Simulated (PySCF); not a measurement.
## Single-point calculation, with input and output: ScCl$_{3}$

The run: single-point calculation of ScCl$_{3}$. Method and program: B2PLYP/def2-TZVPP, RKS (PySCF 2.14.0).

The geometry was optimised with PBE0-D4/def2-TZVP.

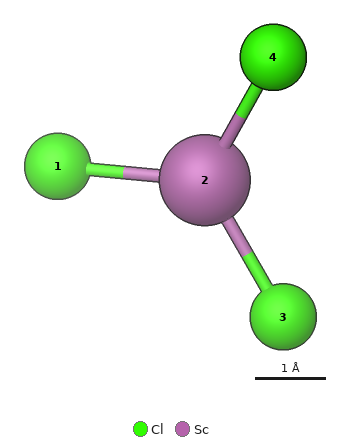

*The structure as given in the input (ball-and-stick view, seen at a tilt; atoms are numbered from 1 in the order of the input). Sticks mark near contacts.*

Bond lengths as drawn: Cl–Sc 2.27 Å.

### Input file (input.py)
```python
from pyscf import gto, dft, mp

mol = gto.M(
    atom='''
Cl     0.614808     0.631311     2.083935
Sc     0.015096    -0.015852    -0.006095
Cl     0.378459    -2.151143    -0.680653
Cl    -0.949222     1.471849    -1.421473
''',
    max_memory=1860,
    spin=0,
    verbose=3,
    basis='def2-tzvpp',
)

mf = dft.RKS(mol, xc='0.53*HF + 0.47*B88, 0.73*LYP')
mf.grids.level = 5
mf.conv_tol = 1e-10
mf.kernel()
if not mf.converged:
    mf = mf.newton().run(mf.mo_coeff, mf.mo_occ)

pt = mp.MP2(mf, frozen=20).run()
etot = mf.e_tot + 0.27 * pt.e_corr
print('PT2 part  %.8f' % (0.27 * pt.e_corr))
print(f'total energy: {etot:.8f} hartree')
```

Run on 1 thread of Arm Neoverse V1, 24 GiB of memory available, shared host.

Launched with:
```bash
OMP_NUM_THREADS=1 python input.py
```

### Output
```
[file] SyntaxWarning: invalid escape sequence '\W'
  S = {(paw_set(r)[0], bool(re.search(r"spin_orbit\W+true|paw_fr", str((r.get("files") or {}).get("input") or "")) or re.search("(?i)spin.orbit\W+(value\W+)?(true|yes)|value\W+spin-orbit", json.dumps(r.get("inputs"), default=str)))) for r in records}
converged SCF energy = -2140.77573144527
E(RMP2) = -2141.82686826461  E_corr = -1.05113681934056
E(SCS-RMP2) = -2141.78409140435  E_corr = -1.00835995907861
PT2 part  -0.28380694
total energy: -2141.05953839 hartree
```

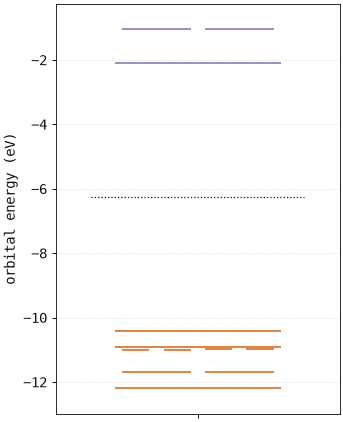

*Orbital energies near the frontier; the dotted line parts filled from empty levels, and levels within 0.02 eV of each other stand side by side.*

Highest filled −10.42 eV, lowest empty −2.10 eV, 8.32 eV apart.

### Results in brief

```tsv
quantity	value
outcome	converged
total energy	−2141.059538 hartree
SCF energy	−2140.775731 hartree
basis functions	190
HOMO	−10.42 eV
LUMO	−2.10 eV
dipole moment	0.00 D
wall time	68 s
peak memory	1.8 GiB
```
